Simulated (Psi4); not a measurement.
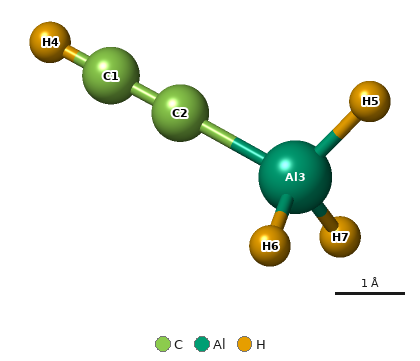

Figure 1. The structure (ball-and-stick view, seen at a tilt; atoms are numbered from 1 in the order of the input). Sticks mark near contacts.

# Run report: C₂H₄Al (charge −1), single-point calculation

System: C₂H₄Al, charge −1, multiplicity 3, SMILES C#[C][AlH3-].
Method: B2PLYP/6-311+G**, UKS (Psi4 1.11).

The geometry is that of the parent species in another charge or spin state. The geometry comes from this level: GFN2-xTB.

The input (input.in):
```
memory 1600 MB

molecule mol {
  -1 3
  C     -0.916000    -1.890510     0.036740
  C     -0.396540    -0.796130     0.007040
  Al     0.491510     1.012710    -0.020910
  H     -1.380740    -2.845310     0.060780
  H      0.284440     1.706620    -1.474090
  H     -0.163180     1.963600     1.120790
  H      2.080500     0.849040     0.269660
  symmetry c1
}

set basis 6-311+G**
set reference uks
set puream true
set e_convergence 1e-09
set d_convergence 1e-08
set scf_type pk
set dft_radial_points 99
set dft_spherical_points 590
set num_frozen_docc 7
set maxiter 200

e_tot, wfn = energy("b2plyp", return_wfn=True)
print_variables()
```

Hardware: 1 thread of Intel Xeon (Sapphire Rapids), 192 GiB of memory available, shared host.

Launched with:
```bash
psi4 -n 1 input.in input.out
```

The program's output:
```
Psi4 1.11 release

   => Loading Basis Set <=

    Name: 6-311+G**
    Role: ORBITAL
    Keyword: BASIS

         ---------------------------------------------------------
                                   SCF
                              UKS Reference
                        1 Threads,   1525 MiB Core
         ---------------------------------------------------------

  ==> Geometry <==

    Molecular point group: c1
    Full point group: C1

    Geometry (in Angstrom), charge = -1, multiplicity = 3:

       Center              X                  Y                   Z               Mass
    ------------   -----------------  -----------------  -----------------  -----------------
         C           -0.885800876856    -1.831829926743     0.037864516611    12.000000000000
         C           -0.366340876856    -0.737449926743     0.008164516611    12.000000000000
         AL           0.521709123144     1.071390073257    -0.019785483389    26.981538530000
         H           -1.350540876856    -2.786629926743     0.061904516611     1.007825032230
         H            0.314639123144     1.765300073257    -1.472965483389     1.007825032230
         H           -0.132980876856     2.022280073257     1.121914516611     1.007825032230
         H            2.110699123144     0.907720073257     0.270784516611     1.007825032230

  Running in c1 symmetry.

  Rotational constants: A =      2.38878  B =      0.14222  C =      0.14222 [cm^-1]
  Rotational constants: A =  71613.83636  B =   4263.68925  C =   4263.59837 [MHz]
  Nuclear repulsion =   74.135103438769605

  Charge       = -1
  Multiplicity = 3
  Electrons    = 30
  Nalpha       = 16
  Nbeta        = 14

  ==> Algorithm <==

  SCF Algorithm Type is PK.
  DIIS enabled.
  MOM disabled.
  Fractional occupation disabled.
  Guess Type is SAD.
  Energy threshold   = 1.00e-09
  Density threshold  = 1.00e-08
  Integral threshold = 1.00e-12

  ==> Primary Basis <==

  Basis Set: 6-311+G**
    Blend: 6-311+G**
    Number of shells: 50
    Number of basis functions: 98
    Number of Cartesian functions: 101
    Spherical Harmonics?: true
    Max angular momentum: 2

  ==> DFT Potential <==

   => LibXC <=

    Version 7.1.2

   => Composite Functional: B2PLYP <=

    B2PLYP Double Hybrid Exchange-Correlation Functional

    Deriv               =              1
    GGA                 =           TRUE
    Meta                =          FALSE

    Exchange Hybrid     =           TRUE
    MP2 Hybrid          =           TRUE

   => Exchange Functionals <=

    0.4700     XC_GGA_X_B88

   => Exact (HF) Exchange <=

    0.5300               HF

   => Correlation Functionals <=

    0.7300     XC_GGA_C_LYP

   => MP2 Correlation <=

    0.2700       MP2

   => LibXC Density Thresholds  <==

    XC_GGA_C_LYP:  1.00E-14
    XC_GGA_X_B88:  1.00E-15

   => Molecular Quadrature <=

    Radial Scheme          =       TREUTLER
    Pruning Scheme         =           NONE
    Nuclear Scheme         =       TREUTLER

    Blocking Scheme        =         OCTREE
    BS radius alpha        =              1
    Pruning alpha          =              1
    Radial Points          =             99
    Spherical Points       =            590
    Total Points           =         393931
    Total Blocks           =           2839
    Max Points             =            256
    Max Functions          =             97
    Weights Tolerance      =       1.00E-15

  ==> Integral Setup <==

  Using in-core PK algorithm.
   Calculation information:
      Number of atoms:                   7
      Number of AO shells:              50
      Number of primitives:             87
      Number of atomic orbitals:       101
      Number of basis functions:        98

      Integral cutoff                 1.00e-12
      Number of threads:                 1

  Performing in-core PK
  Using 23537052 doubles for integral storage.
  We computed 716394 shell quartets total.
  Whereas there are 813450 unique shell quartets.

  ==> DiskJK: Disk-Based J/K Matrices <==

    J tasked:                  Yes
    K tasked:                  Yes
    wK tasked:                  No
    Memory [MiB]:              703
    Schwarz Cutoff:          1E-12

  Cached 50.0% of DFT collocation blocks in 0.421 [GiB].

  Minimum eigenvalue in the overlap matrix is 1.1158046118E-05.
  Reciprocal condition number of the overlap matrix is 1.6200933582E-06.
    Using symmetric orthogonalization.

  ==> Pre-Iterations <==

  SCF Guess: Superposition of Atomic Densities via on-the-fly atomic UHF (no occupation information).

   -------------------------
    Irrep   Nso     Nmo
   -------------------------
     A         98      98
   -------------------------
    Total      98      98
   -------------------------

  ==> Iterations <==

                        Total Energy        Delta E     RMS |[F,P]|

   @UKS iter SAD:  -319.55362615534688   -3.19554e+02   0.00000e+00
   @UKS iter   1:  -320.01067961129513   -4.57053e-01   8.43362e-03 ADIIS/DIIS
   @UKS iter   2:  -316.69814263930806    3.31254e+00   1.69208e-02 ADIIS/DIIS
   @UKS iter   3:  -320.39491741977139   -3.69677e+00   2.51709e-03 ADIIS/DIIS
   @UKS iter   4:  -320.34450850406711    5.04089e-02   4.20334e-03 ADIIS/DIIS
   @UKS iter   5:  -320.45670351254864   -1.12195e-01   2.13562e-03 ADIIS/DIIS
   @UKS iter   6:  -320.49050736301712   -3.38039e-02   1.20424e-03 ADIIS/DIIS
   @UKS iter   7:  -320.50912236504752   -1.86150e-02   2.55472e-04 ADIIS/DIIS
   @UKS iter   8:  -320.51215673734458   -3.03437e-03   1.90164e-04 ADIIS/DIIS
   @UKS iter   9:  -320.51303149551592   -8.74758e-04   1.57138e-04 ADIIS/DIIS
   @UKS iter  10:  -320.51367653254249   -6.45037e-04   5.81996e-05 DIIS
   @UKS iter  11:  -320.51386823042958   -1.91698e-04   2.74160e-05 DIIS
   @UKS iter  12:  -320.51399688581324   -1.28655e-04   1.82304e-05 DIIS
   @UKS iter  13:  -320.51405945895152   -6.25731e-05   1.32539e-05 DIIS
   @UKS iter  14:  -320.51409561969882   -3.61607e-05   1.01284e-05 DIIS
   @UKS iter  15:  -320.51411184516417   -1.62255e-05   6.99773e-06 DIIS
   @UKS iter  16:  -320.51412143093091   -9.58577e-06   5.17520e-06 DIIS
   @UKS iter  17:  -320.51412711732206   -5.68639e-06   4.33572e-06 DIIS
   @UKS iter  18:  -320.51413154958777   -4.43227e-06   3.77868e-06 DIIS
   @UKS iter  19:  -320.51413540934038   -3.85975e-06   3.13422e-06 DIIS
   @UKS iter  20:  -320.51413900926156   -3.59992e-06   2.34797e-06 DIIS
   @UKS iter  21:  -320.51414176062912   -2.75137e-06   1.28298e-06 DIIS
   @UKS iter  22:  -320.51414233443074   -5.73802e-07   7.57415e-07 DIIS
   @UKS iter  23:  -320.51414246289886   -1.28468e-07   3.84840e-07 DIIS
   @UKS iter  24:  -320.51414247040367   -7.50481e-09   2.43572e-07 DIIS
   @UKS iter  25:  -320.51414247559660   -5.19293e-09   1.37839e-07 DIIS
   @UKS iter  26:  -320.51414247689280   -1.29620e-09   8.27369e-08 DIIS
   @UKS iter  27:  -320.51414247766019   -7.67386e-10   3.96906e-08 DIIS
   @UKS iter  28:  -320.51414247707874    5.81451e-10   2.26590e-08 DIIS
   @UKS iter  29:  -320.51414247728621   -2.07478e-10   1.34289e-08 DIIS
   @UKS iter  30:  -320.51414247753712   -2.50907e-10   6.89251e-09 DIIS
  Energy and wave function converged.

  ==> Post-Iterations <==

   Electrons on quadrature grid:
      Nalpha   =   16.0000533508 ; deviation = 5.335e-05
      Nbeta    =   14.0000000117 ; deviation = 1.170e-08
      Ntotal   =   30.0000533625 ; deviation = 5.336e-05

   @Spin Contamination Metric:   1.833782671E-02
   @S^2 Expected:                2.000000000E+00
   @S^2 Observed:                2.018337827E+00
   @S   Expected:                1.000000000E+00
   @S   Observed:                1.000000000E+00

    Orbital Energies [Eh]
    ---------------------

    Alpha Occupied:

       1A    -56.926225     2A    -10.503951     3A    -10.487662
       4A     -4.323247     5A     -2.782293     6A     -2.776653
       7A     -2.775787     8A     -0.747913     9A     -0.516122
      10A     -0.448199    11A     -0.342504    12A     -0.279740
      13A     -0.248010    14A     -0.225685    15A     -0.214653
      16A      0.057599

    Alpha Virtual:

      17A      0.112979    18A      0.129607    19A      0.131582
      20A      0.141207    21A      0.157220    22A      0.162740
      23A      0.201681    24A      0.206041    25A      0.213806
      26A      0.230570    27A      0.232578    28A      0.244276
      29A      0.263524    30A      0.295816    31A      0.299605
      32A      0.309112    33A      0.313458    34A      0.337458
      35A      0.349424    36A      0.350368    37A      0.431341
      38A      0.519700    39A      0.537996    40A      0.553743
      41A      0.600072    42A      0.622733    43A      0.666154
      44A      0.671292    45A      0.737027    46A      0.742185
      47A      0.782884    48A      0.865940    49A      0.872946
      50A      0.876844    51A      0.881259    52A      0.910451
      53A      0.974190    54A      0.976532    55A      0.999080
      56A      1.024379    57A      1.082646    58A      1.302682
      59A      1.343569    60A      1.369506    61A      1.388330
      62A      1.393774    63A      1.395282    64A      1.457604
      65A      1.567528    66A      1.628816    67A      1.730151
      68A      1.752617    69A      1.775499    70A      1.812798
      71A      1.820787    72A      1.895613    73A      1.900183
      74A      1.951340    75A      2.076569    76A      2.159790
      77A      2.220217    78A      2.575545    79A      2.578924
      80A      2.645343    81A      2.701772    82A      2.831396
      83A      2.853441    84A      2.858798    85A      3.011897
      86A      3.015951    87A      3.263076    88A      3.266560
      89A      3.440685    90A      3.648869    91A      3.733387
      92A      4.867222    93A      8.584352    94A      8.592177
      95A      8.650735    96A     24.027309    97A     25.533922
      98A    121.736895

    Beta Occupied:

       1A    -56.925333     2A    -10.501623     3A    -10.488238
       4A     -4.322238     5A     -2.777410     6A     -2.775978
       7A     -2.775846     8A     -0.741748     9A     -0.513321
      10A     -0.389654    11A     -0.272385    12A     -0.232333
      13A     -0.214800    14A     -0.197490

    Beta Virtual:

      15A     -0.069130    16A      0.114856    17A      0.133965
      18A      0.145808    19A      0.146438    20A      0.149432
      21A      0.163522    22A      0.164637    23A      0.206653
      24A      0.208794    25A      0.216607    26A      0.237816
      27A      0.239541    28A      0.247868    29A      0.276134
      30A      0.297388    31A      0.297876    32A      0.310827
      33A      0.321357    34A      0.351075    35A      0.351800
      36A      0.357128    37A      0.431556    38A      0.535584
      39A      0.560457    40A      0.564187    41A      0.605258
      42A      0.637370    43A      0.676669    44A      0.678043
      45A      0.743685    46A      0.745866    47A      0.791931
      48A      0.872643    49A      0.877361    50A      0.881201
      51A      0.902962    52A      0.917336    53A      0.978205
      54A      0.981195    55A      1.000535    56A      1.024610
      57A      1.082919    58A      1.305665    59A      1.344631
      60A      1.382272    61A      1.391468    62A      1.398916
      63A      1.399818    64A      1.514985    65A      1.626912
      66A      1.651767    67A      1.760338    68A      1.774116
      69A      1.793861    70A      1.819345    71A      1.827374
      72A      1.901172    73A      1.903228    74A      1.987108
      75A      2.093060    76A      2.201367    77A      2.235087
      78A      2.579226    79A      2.579657    80A      2.645969
      81A      2.802714    82A      2.849548    83A      2.855503
      84A      2.881945    85A      3.017179    86A      3.018134
      87A      3.265737    88A      3.266812    89A      3.441473
      90A      3.650606    91A      3.733904    92A      4.868072
      93A      8.589703    94A      8.591932    95A      8.650987
      96A     24.027760    97A     25.534981    98A    121.737492

    Final Occupation by Irrep:
              A
    DOCC [    14 ]
    SOCC [     2 ]
    NA   [    16 ]
    NB   [    14 ]

  @UKS Final Energy:  -320.51414247753712

   => Energetics <=

    Nuclear Repulsion Energy =             74.1351034387696046
    One-Electron Energy =                -592.0206248145052541
    Two-Electron Energy =                 212.1588794844917629
    DFT Exchange-Correlation Energy =     -14.7875005862932163
    Empirical Dispersion Energy =           0.0000000000000000
    VV10 Nonlocal Energy =                  0.0000000000000000
    Total Energy =                       -320.5141424775370638

  UHF NO Occupations:
  HONO-2 :   14  A 1.9937581
  HONO-1 :   15  A 1.0000000
  HONO-0 :   16  A 1.0000000
  LUNO+0 :   17  A 0.0062419
  LUNO+1 :   18  A 0.0014522
  LUNO+2 :   19  A 0.0013856
  LUNO+3 :   20  A 0.0000573

Computation Completed

Properties will be evaluated at   0.000000,   0.000000,   0.000000 [a0]

Properties computed using the SCF density matrix

 Multipole Moments:

 ------------------------------------------------------------------------------------
     Multipole            Electronic (a.u.)      Nuclear  (a.u.)        Total (a.u.)
 ------------------------------------------------------------------------------------

 L = 1.  Multiply by 2.5417464519 to convert [e a0] to [Debye]
 Dipole X            :         -0.6850766            0.3990810           -0.2859956
 Dipole Y            :         -4.6454292            0.7956921           -3.8497371
 Dipole Z            :         -1.6039473            0.0011357           -1.6028116
 Magnitude           :                                                    4.1798654

 ------------------------------------------------------------------------------------

	total time  =         52 seconds =       0.87 minutes

   => Loading Basis Set <=

    Name: (6-311+G** AUX)
    Role: RIFIT
    Keyword: DF_BASIS_MP2

	 --------------------------------------------------------
	                          DF-MP2
	      2nd-Order Density-Fitted Moller-Plesset Theory
	              UMP2 Wavefunction,   1 Threads

	 --------------------------------------------------------

	 --------------------------------------------------------
	                 NBF =    98, NAUX =   479
	 --------------------------------------------------------
	   CLASS    FOCC     OCC    AOCC    AVIR     VIR    FVIR
	   ALPHA       7      16       9      82      82       0
	    BETA       7      14       7      84      84       0
	 --------------------------------------------------------

	-----------------------------------------------------------
	 ==================> DF-MP2 Energies <====================
	-----------------------------------------------------------
	 Reference Energy          =    -320.5141424775371206 [Eh]
	 Singles Energy            =      -0.0000000000000000 [Eh]
	 Same-Spin Energy          =      -0.1000830150455880 [Eh]
	 Opposite-Spin Energy      =      -0.3403021714078412 [Eh]
	 Correlation Energy        =      -0.4403851864534292 [Eh]
	 Total Energy              =    -320.9545276639905751 [Eh]
	-----------------------------------------------------------
	 ================> DF-SCS-MP2 Energies <==================
	-----------------------------------------------------------
	 SCS Same-Spin Scale       =       0.3333333333333333 [-]
	 SCS Opposite-Spin Scale   =       1.2000000000000000 [-]
	 SCS Same-Spin Energy      =      -0.0333610050151960 [Eh]
	 SCS Opposite-Spin Energy  =      -0.4083626056894095 [Eh]
	 SCS Correlation Energy    =      -0.4417236107046055 [Eh]
	 SCS Total Energy          =    -320.9558660882417485 [Eh]
	-----------------------------------------------------------

    B2PLYP Energy Summary
    ---------------------
    DFT Reference Energy                  =  -320.5141424775371206
    Scaled MP2 Correlation                =    -0.1189040003424259
    @Final double-hybrid DFT total energy =  -320.6330464778795317

	total time  =          0 seconds =       0.00 minutes

  Variable Map:
  ----------------------------------------------------------------------------
  "B2PLYP DOUBLE-HYBRID CORRECTION ENERGY" =>      -0.118904000342
  "B2PLYP TOTAL ENERGY"                    =>    -320.633046477880
  "CURRENT ENERGY"                         =>    -320.633046477880
  "CURRENT REFERENCE ENERGY"               =>    -320.514142477537
  "DD SOLVATION ENERGY"                    =>       0.000000000000
  "DFT FUNCTIONAL TOTAL ENERGY"            =>    -320.514142477537
  "DFT TOTAL ENERGY"                       =>    -320.633046477880
  "DFT VV10 ENERGY"                        =>       0.000000000000
  "DFT XC ENERGY"                          =>     -14.787500586293
  "DOUBLE-HYBRID CORRECTION ENERGY"        =>      -0.118904000342
  "GRID ELECTRONS ALPHA"                   =>      16.000053350808
  "GRID ELECTRONS BETA"                    =>      14.000000011698
  "GRID ELECTRONS TOTAL"                   =>      30.000053362506
  "NUCLEAR REPULSION ENERGY"               =>      74.135103438770
  "ONE-ELECTRON ENERGY"                    =>    -592.020624814505
  "PCM POLARIZATION ENERGY"                =>       0.000000000000
  "PE ENERGY"                              =>       0.000000000000
  "SCF ITERATION ENERGY"                   =>    -320.514142477537
  "SCF ITERATIONS"                         =>      30.000000000000
  "SCF TOTAL ENERGY"                       =>    -320.514142477537
  "TWO-ELECTRON ENERGY"                    =>     212.158879484492
  "XC GRID RADIAL POINTS"                  =>      99.000000000000
  "XC GRID SPHERICAL POINTS"               =>     590.000000000000
  "XC GRID TOTAL POINTS"                   =>  393931.000000000000

  Array Variable Map:
  ----------------------------------------------------------------------------
  "CURRENT DIPOLE"                         =>      -0.285995583077 ... -1.602811629396 1 by 3
  "SCF DIPOLE"                             =>      -0.285995583077 ... -1.602811629396 1 by 3
  "SCF TOTAL ENERGIES"                     =>    -319.553626155347 ... -320.514142477537 1 by 31

    Psi4 run time: 0:00:52.13
```

Results in brief:

| quantity | value |
| --- | --- |
| outcome | converged |
| total energy | −320.633046 hartree |
| SCF energy | −320.514142 hartree |
| basis functions | 98 |
| ⟨S²⟩ | 2.018 |
| wall time | 54 s |
| peak memory | 0.84 GiB |

The record of the run, not the program, notes: unbound anion.
